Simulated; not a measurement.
# Calculations on Mg$_{64}$Si$_{31}$Cl

**1. Relaxation**

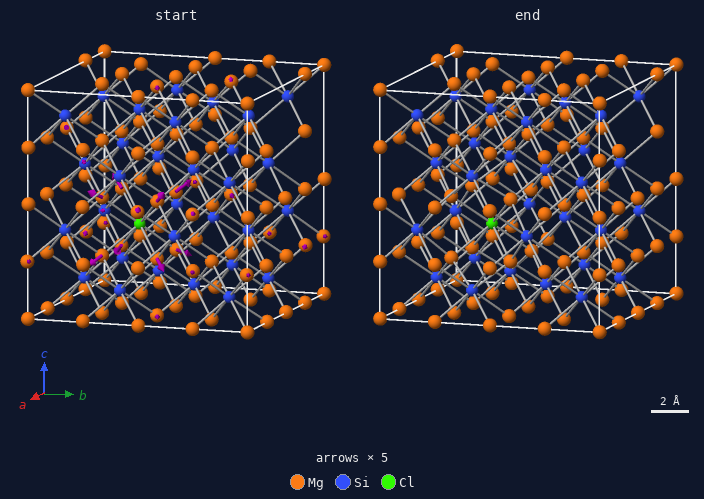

The structure of a defect cell of composition Mg$_{64}$Si$_{31}$Cl (cell charge +1) before (left) and after (right) a relaxation, at one scale. The purple arrows give the displacements, magnified 5 times.

A ball-and-stick model of the cell of the calculation (origin shifted), seen slightly off an axis.

All numbers below come from DFT, PBEsol, PAW, plane waves. Set-up: plane-wave cutoff 420 eV; k-point mesh 1 × 1 × 1; mesh shifted by (0.25, 0.25, 0.25); collinear spin; atoms relaxed in a fixed cell; force threshold 0.03 eV/Å; at most 80 steps.

> Summarise the run.

After 3 geometry steps the energy has fallen by 0.985 eV per cell of the calculation. Largest force component: 0.79 eV/Å at the start, 0.013 eV/Å at the end. A Mg atom moves most: 0.24 Å along [−3 2 2]. By element the largest moves are Mg 0.24 Å, Si 0.05 Å, Cl 0.03 Å. The cell stays as it was. Near-neighbour distances that change, for instance: Cl–Mg 2.773 → 2.992 Å, Cl–Mg 2.749 → 2.961 Å, Cl–Mg 2.693 → 2.905 Å, Cl–Mg 2.736 → 2.944 Å. Among the angles between lasting bonds that change: Si–Mg–Cl 110.7° → 105.1°, Si–Mg–Cl 109.8° → 104.3°, Si–Mg–Si 108.4° → 113.8°. The program noted that the starting moments weren't kept. The run took 5.7 s on 1 × NVIDIA GB200 with 8 threads of Arm Neoverse-V2, peak memory 2.3 GiB.

Limits of the set-up: the cell is charged, on a uniform background, and energies carry no finite-size correction.

**2. Relaxation**

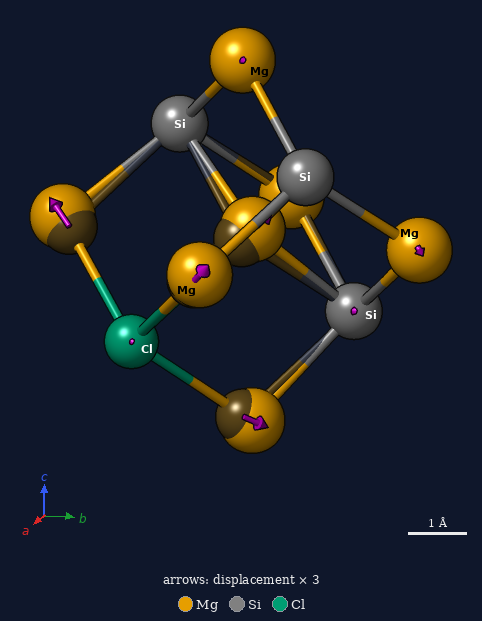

This is a relaxation of a defect cell of composition Mg$_{64}$Si$_{31}$Cl (cell charge +3). The starting structure is drawn faded, the final one solid; purple arrows show the displacements, 3 times their true length.

The picture is a ball-and-stick view of the atoms within 4.2 Å of the atom that moves most (axes of the cell of the calculation (origin shifted)), seen slightly off an axis.

Computed with an electronic-structure code, DFT, PBEsol, PAW, plane waves. Settings: plane-wave cutoff 420 eV; k-point mesh 1 × 1 × 1; mesh shifted by (0.25, 0.25, 0.25); collinear spin; atoms relaxed in a fixed cell; force threshold 0.03 eV/Å; at most 80 steps.

Atoms of which element are displaced furthest, and by how much?

Answer. Magnesium: up to 0.27 Å, against 0.05 Å for silicon.

What did the optimiser do to the structure, and how much energy did it gain?

Answer. The atom that moves furthest is a Mg atom (0.27 Å along [−1 1 1]). Largest moves by element: Mg 0.27 Å, Si 0.05 Å, Cl 0.03 Å. The lattice vectors keep their values. Some distances before and after: Cl–Mg 2.693 → 2.969 Å, Cl–Mg 2.749 → 2.981 Å, Cl–Mg 2.755 → 2.965 Å, Cl–Mg 2.783 → 2.966 Å. Among the angles between lasting bonds that change: Si–Mg–Cl 110.7° → 104.6°, Si–Mg–Cl 110.4° → 104.8°, Si–Mg–Si 108.4° → 113.8°. Over 3 geometry steps the energy falls by 1.342 eV per cell of the calculation. Largest force component: 0.92 eV/Å at the start, 0.025 eV/Å at the end. The program noted that the starting moments weren't kept.

Limits of the set-up: the cell is charged, on a uniform background, and energies carry no finite-size correction.

**3. Defect**

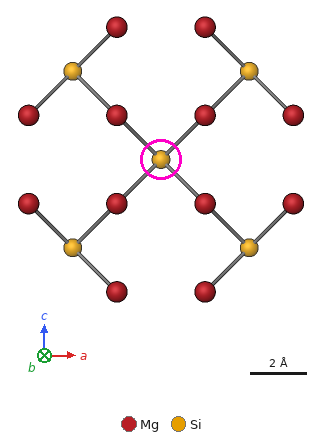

Perfect Mg2Si. A ball-and-stick model of the atoms within 6.0 Å of one point, in a slice 3.4 Å thick across the line of sight, seen along the b axis.

All numbers below come from DFT, PBEsol, PAW, plane waves. Settings: plane-wave cutoff 420 eV; k-point mesh 1 × 1 × 1; mesh shifted by (0.25, 0.25, 0.25); collinear spin. Fermi-Dirac smearing of 0.01 eV. A uniform background neutralises the charged cell. The axes drawn are those of the host's conventional cell.

A silicon atom is replaced by chlorine at the ringed place, in charge state +3. The supercell has 96 sites, and the atoms are relaxed at the host's cell.

Q: How do the neighbours respond?

A: In the host the Si atom has 8 Mg at 2.74 Å; the Cl atom ends with 8 Mg at 2.96 to 2.98 Å. Of the host's atoms, a magnesium atom moves furthest from its site, by 0.24 Å. The cell ends without a net magnetic moment.

The relaxed defect, seen from the same direction:

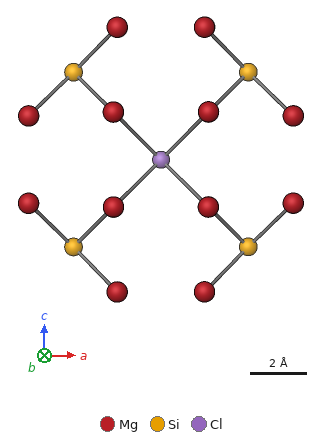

Limits of the set-up: the cell is charged, on a uniform background, and energies carry no finite-size correction.
